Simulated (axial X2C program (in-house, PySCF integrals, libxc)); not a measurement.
Relativistic diatomic calculation for IrC

IrC, single determinant with Ω = 5/2. Level asked for: HF, two-component X2C with atomic mean-field Coulomb and Gaunt terms, Ir dyall-cv3z, C dyall-v3z (cores contracted) (axial X2C program (in-house, PySCF integrals, libxc)).

Outcome:

- outcome: not converged in a step after the SCF shown
- hardware: 1 thread of Arm Neoverse V2, 24 GiB of memory available, shared host
- wall time: 12 s
- peak memory: 0.86 GiB

What went wrong:

The SCF whose log is shown converged, but a later step did not. The run therefore gave no full result. Hartree–Fock lacks correlation, so it usually binds too weakly.

Input:
```
{"zs": [77, 6], "q": 0, "bas": ["dyall-cv3z", "dyall-v3z"], "levels": ["PBE0", "HF", "PBE50"], "cc": true, "r0": 1.82, "thr": -2.0, "nmax": 90, "npts": 10, "nst": 2, "ntry": 6}
```

The line is the task of a batch: nuclear charges, charge, bases, the levels to run, a first guess of the distance and further settings. This report covers HF with spin-orbit coupling. The log is that of the reference distance 1.671 Å.

Launched within a batch (the task file carries these settings):
```bash
python <driver script> task.json out
```

Output:
```
two-component X2C + atomic mean field  HF
basis functions 220  fitting functions 1137  grid points 5074
iter        total energy     max residual
   1     -17862.536915595     1.09e+00
   2     -17862.578968822     1.70e-02
   3     -17862.580388723     1.25e-01
   4     -17862.583649217     4.25e-02
   5     -17862.584797653     1.60e-02
   6     -17862.586378367     5.08e-02
   7     -17862.587885282     4.08e-02
   8     -17862.589083665     1.50e-02
   9     -17862.591046429     3.56e-02
  10     -17862.591797623     2.86e-02
  11     -17862.592806189     3.26e-03
  12     -17862.593435992     1.92e-02
  13     -17862.594068220     2.72e-02
  14     -17862.594466676     1.41e-02
  15     -17862.594708756     2.14e-03
  16     -17862.594917072     1.21e-02
  17     -17862.595532285     3.18e-02
  18     -17862.596221728     5.05e-02
  19     -17862.597177938     3.81e-02
  20     -17862.598789573     6.40e-03
  21     -17862.598999038     1.24e-02
  22     -17862.599267598     7.01e-03
  23     -17862.599393886     1.30e-03
  24     -17862.599446823     2.72e-03
  25     -17862.599456138     1.01e-03
  26     -17862.599459317     2.27e-04
  27     -17862.599460013     2.98e-04
  28     -17862.599460227     1.01e-04
  29     -17862.599460271     1.97e-05
  30     -17862.599460288     3.73e-05
  31     -17862.599460294     2.23e-05
  32     -17862.599460297     3.95e-06
  33     -17862.599460297     3.17e-06
  34     -17862.599460298     6.43e-06
  35     -17862.599460298     1.92e-06
converged
one-electron -24771.57952217  Coulomb 7131.41677243  exact exchange -352.61068951  xc functional 0.00000000  nuclear repulsion 146.30752331  atomic mean-field constant -16.13354435
correlated 13  virtual 267  natural virtual 90  E(MP2) -0.442026472  MP2 remainder -0.030608580
iter   CCSD correlation   residual
   1     -0.374467101   2.48e-01
   2     -0.397752951   1.36e-01
   3     -0.414818584   7.83e-02
   4     -0.421115997   4.13e-02
   5     -0.424424386   2.27e-02
   6     -0.425093438   1.13e-02
   7     -0.425415379   6.60e-03
   8     -0.425519954   3.50e-03
   9     -0.425456079   2.04e-03
  10     -0.425532725   1.05e-03
  11     -0.425502871   6.18e-04
  12     -0.425520159   3.70e-04
  13     -0.425510668   2.30e-04
  14     -0.425502649   1.48e-04
  15     -0.425499492   8.67e-05
  16     -0.425496419   5.37e-05
  17     -0.425495246   2.97e-05
  18     -0.425495771   1.85e-05
  19     -0.425495184   1.11e-05
  20     -0.425495415   6.70e-06
  21     -0.425495213   4.55e-06
  22     -0.425495068   3.05e-06
  23     -0.425494991   1.88e-06
  24     -0.425494916   1.19e-06
  25     -0.425494873   8.07e-07
  26     -0.425494870   5.02e-07
(T) -0.027047730164230482  T1 0.1317  D1 0.2576  max T2 0.059
```

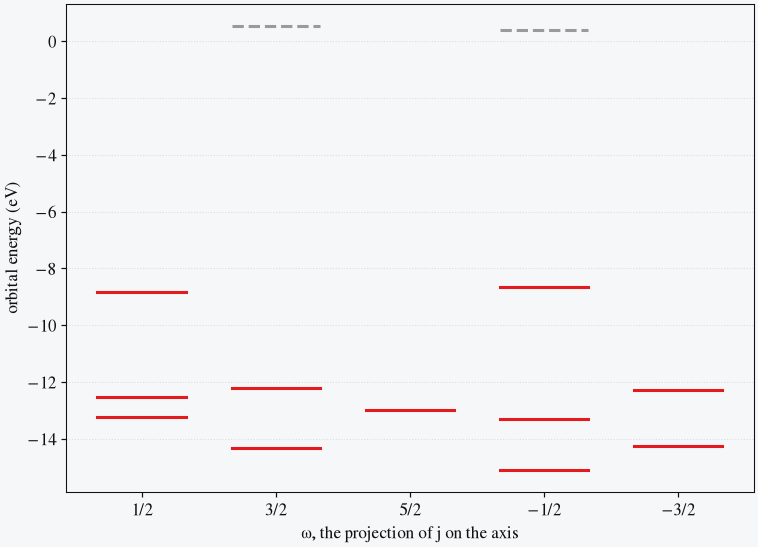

Figure 1. Orbital energies near the frontier at 1.67 Å, filled (solid) and empty (dashed). The highest filled spinor (−1/2; 38 % Ir s, 27 % C p) lies at −8.66 eV, the lowest empty one (−1/2; 65 % Ir p, 18 % C p) at 0.41 eV.
